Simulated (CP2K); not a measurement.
**MNDO run of C2H4OSi (SMILES O=C[C][SiH3])**

What is the energy difference between two shapes of C2H4OSi at MNDO? 

The results are computed with CP2K 2026.2.

4 further runs of the same task are left out: 1 that didn't finish, 3 set aside as unsound or not needed.

## (1) Starting point

The species is C2H4OSi (8 atoms), meant as a triplet with charge 0. As SMILES, `O=C[C][SiH3]`. The shape is that of a GFN2-xTB optimisation.

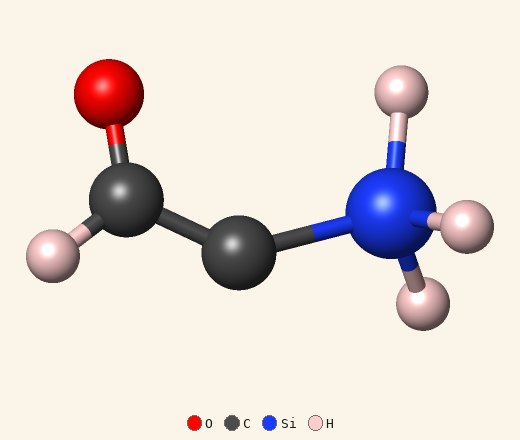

The structure, seen from a chosen angle (oxygen red, carbon dark grey, silicon blue, hydrogen pink).

## (2) The energy at MNDO

Input file qs.inp:

```
&GLOBAL
    PROJECT_NAME qs
    RUN_TYPE ENERGY
    PRINT_LEVEL MEDIUM
&END GLOBAL

&FORCE_EVAL
    METHOD Quickstep
    &DFT
        MULTIPLICITY 3
        SPIN_POLARIZED T
        ! Quickstep
        &QS
            METHOD MNDO
            EPS_DEFAULT 1.0E-10
            &SE
                &COULOMB
                    CUTOFF [angstrom] 50
                    RC_RANGE [angstrom] 0
                &END COULOMB
                &EXCHANGE
                    CUTOFF [angstrom] 50
                    RC_RANGE [angstrom] 0
                &END EXCHANGE
            &END SE
        &END QS
        &POISSON
            PERIODIC NONE
            POISSON_SOLVER ANALYTIC
        &END POISSON
        &SCF
            SCF_GUESS ATOMIC
            EPS_SCF 1.0E-06
            MAX_SCF 50
            &OT
                MINIMIZER DIIS
                PRECONDITIONER FULL_SINGLE_INVERSE
            &END OT
            &OUTER_SCF
                EPS_SCF 1.0E-06
                MAX_SCF 10
            &END OUTER_SCF
        &END SCF
        ! extra output
        &PRINT
            &MOMENTS
                PERIODIC F
                REFERENCE COM
                MAX_MOMENT 1
            &END MOMENTS
            &MO_CUBES
                NLUMO 1
                NHOMO -1
                WRITE_CUBE F
            &END MO_CUBES
            &HIRSHFELD OFF
            &END HIRSHFELD
        &END PRINT
    &END DFT
    ! structure
    &SUBSYS
        ! vacuum box
        &CELL
            ABC 14.6 12.5 12.5
            PERIODIC NONE
        &END CELL
        &COORD
            O      1.947570    -0.574550     0.940840
            C      1.676460     0.343470     0.166250
            C      0.381230     0.529210    -0.315040
            Si    -1.288510    -0.224720    -0.162120
            H      2.453930     1.048970    -0.175160
            H     -1.729750    -0.478850    -1.536820
            H     -1.316260    -1.455890     0.629260
            H     -2.124670     0.812360     0.452790
        &END COORD
        &TOPOLOGY
            &CENTER_COORDINATES
            &END CENTER_COORDINATES
        &END TOPOLOGY
    &END SUBSYS
&END FORCE_EVAL
```

Command:

```sh
$ OMP_NUM_THREADS=1 cp2k.psmp -i qs.inp > qs.out 2>&1
```

The program printed:

```text
CP2K| version string:                                       CP2K version 2026.2
[...]
 GLOBAL| Method name                                                        CP2K
[...]
 GLOBAL| Run type                                                         ENERGY
[...]
                             - Atoms:                                          8
[...]
                             - Spherical basis functions:                     20
[...]
 Number of electrons:                                                         12
[...]
     1 OT DIIS     0.80E-01    0.0     0.20230396       -21.9410533774 -2.19E+01
[...]
     6 OT DIIS     0.80E-01    0.0     0.00000100       -26.4358938833 -1.58E-09
  *** SCF run converged in     6 steps ***
  Core-core repulsion energy [eV]:                           1168.91808913590467
  Core Hamiltonian energy [eV]:                             -1109.85388835088679
  Two-electron integral energy [eV]:                        -1556.84291366997786
  Electronic energy [eV]:                                   -1888.27534518587595
  Total energy [eV]:                                         -719.35725604997117
  Atomic reference energy [eV]:                               720.47560925884102
  Heat of formation [kcal/mol]:                                25.78983970942564
[...]
 SE_DIPOLE| Moment [Debye]          1.05388166      -0.86492061       0.97729240
 SE_DIPOLE| Derivative [a.u.]       0.00000000       0.00000000       0.00000000
 *** WARNING in qs_scf_post_se.F:140 :: Printing of MO cube files not ***
 *** implemented for Semi-Empirical method.                           ***
 ENERGY| Total FORCE_EVAL ( QS ) energy [hartree]            -26.435893883311252
[...]
```

Wall time 2.4 s (1 thread of Arm Neoverse N1, shared host); peak memory 0.14 GiB.

## (3) The distorted shape

Input file molecule.inp:

```
&GLOBAL
  PROJECT molecule
  RUN_TYPE ENERGY
  PRINT_LEVEL MEDIUM
&END GLOBAL
&FORCE_EVAL
  METHOD QS
  &DFT
    CHARGE 0
    MULTIPLICITY 3
    SPIN_POLARIZED T
    &QS
      METHOD MNDO
      EPS_DEFAULT 1.0E-10
      &SE
        &COULOMB
          CUTOFF [angstrom] 50
          RC_RANGE [angstrom] 0
        &END COULOMB
        &EXCHANGE
          CUTOFF [angstrom] 50
          RC_RANGE [angstrom] 0
        &END EXCHANGE
      &END SE
    &END QS
    ! no periodic images
    &POISSON
      PERIODIC NONE
      POISSON_SOLVER ANALYTIC
    &END POISSON
    ! SCF settings
    &SCF
      SCF_GUESS ATOMIC
      EPS_SCF 1.0E-06
      MAX_SCF 50
      &OT ON
        MINIMIZER DIIS
        PRECONDITIONER FULL_SINGLE_INVERSE
      &END OT
      &OUTER_SCF
        EPS_SCF 1.0E-06
        MAX_SCF 10
      &END OUTER_SCF
    &END SCF
    &PRINT
      &MOMENTS
        PERIODIC F
        REFERENCE COM
        MAX_MOMENT 1
      &END MOMENTS
      &MO_CUBES
        NLUMO 1
        NHOMO -1
        WRITE_CUBE F
      &END MO_CUBES
      &HIRSHFELD OFF
      &END HIRSHFELD
    &END PRINT
  &END DFT
  ! atoms, cell and kinds
  &SUBSYS
    &CELL
      ABC [angstrom] 14.4 12.4 12.5
      PERIODIC NONE
    &END CELL
    &COORD
      O      1.893906    -0.594752     0.869829
      C      1.638452     0.373557     0.145349
      C      0.344476     0.553415    -0.338628
      Si    -1.194716    -0.375860    -0.178047
      H      2.350926     1.022263    -0.123949
      H     -1.716645    -0.417602    -1.585665
      H     -1.363952    -1.415841     0.663791
      H     -2.092851     0.781993     0.425726
    &END COORD
    &TOPOLOGY
      &CENTER_COORDINATES
      &END CENTER_COORDINATES
    &END TOPOLOGY
  &END SUBSYS
&END FORCE_EVAL
```

Command:

```sh
$ OMP_NUM_THREADS=1 cp2k.psmp molecule.inp > molecule.out
```

The program printed:

```text
CP2K| version string:                                       CP2K version 2026.2
[...]
 GLOBAL| Method name                                                        CP2K
[...]
 GLOBAL| Run type                                                         ENERGY
[...]
                             - Atoms:                                          8
[...]
                             - Spherical basis functions:                     20
[...]
 Number of electrons:                                                         12
[...]
     1 OT DIIS     0.80E-01    0.0     0.20293498       -21.8876471107 -2.19E+01
[...]
     7 OT DIIS     0.80E-01    0.0     0.00000096       -26.4056502926 -9.98E-10
  *** SCF run converged in     7 steps ***
  Core-core repulsion energy [eV]:                           1184.20083112228690
  Core Hamiltonian energy [eV]:                             -1111.36225668622183
  Two-electron integral energy [eV]:                        -1582.74572106146184
  Electronic energy [eV]:                                   -1902.73511721695263
  Total energy [eV]:                                         -718.53428609466607
  Atomic reference energy [eV]:                               720.47560925884102
  Heat of formation [kcal/mol]:                                44.76797923158840
[...]
 SE_DIPOLE| Moment [Debye]          0.12874530       0.33464992       0.98354072
 SE_DIPOLE| Derivative [a.u.]       0.00000000       0.00000000       0.00000000
 *** WARNING in qs_scf_post_se.F:140 :: Printing of MO cube files not ***
 *** implemented for Semi-Empirical method.                           ***
 ENERGY| Total FORCE_EVAL ( QS ) energy [hartree]            -26.405650292627172
[...]
```

It took 2.4 s on 1 thread of Arm Neoverse N1, shared host; peak memory 0.14 GiB.

## (4) Summary of results

Level: MNDO.

| quantity | value |
| --- | --- |
| first shape: total energy | -26.43589 Eh |
| first shape: dipole moment | 1.68 D |
| first shape: heat of formation | 25.8 kcal/mol |
| distorted shape: total energy | -26.40565 Eh |
| distorted shape: dipole moment | 1.05 D |
| distorted shape: heat of formation | 44.8 kcal/mol |
| energy change with the atoms displaced | 0.823 eV |

**Reading.** With the atoms displaced the energy rises by 0.82 eV (79.4 kJ/mol). The first shape isn't relaxed at this level, so the change isn't measured from a minimum.
